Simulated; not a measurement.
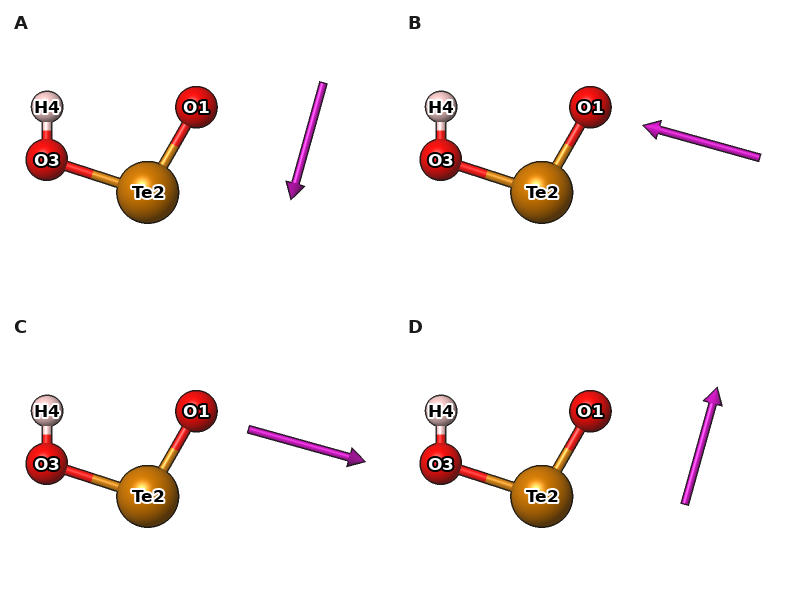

The same molecule four times, each with an arrow. Charge 0, doublet. The geometry was computed by an optimisation with PBE0-D4/def2-TZVP. No frequency run is at hand to confirm it as a minimum. Properties computed with UKS PBE0-D4/def2-TZVP, core potentials on Te.

### Which arrow points along the dipole moment, from the negative to the positive end?

A. The dipole moment is 2.08 D; it points from the side of O1 to the side of Te2, O3 (the outermost atoms at the two ends).

The PBE0-D4/def2-TZVP relaxation behind this (4 atoms in its input) took 26 s of wall time on 2 threads of Arm Neoverse V1. The host was shared with other jobs. The program was a development build.
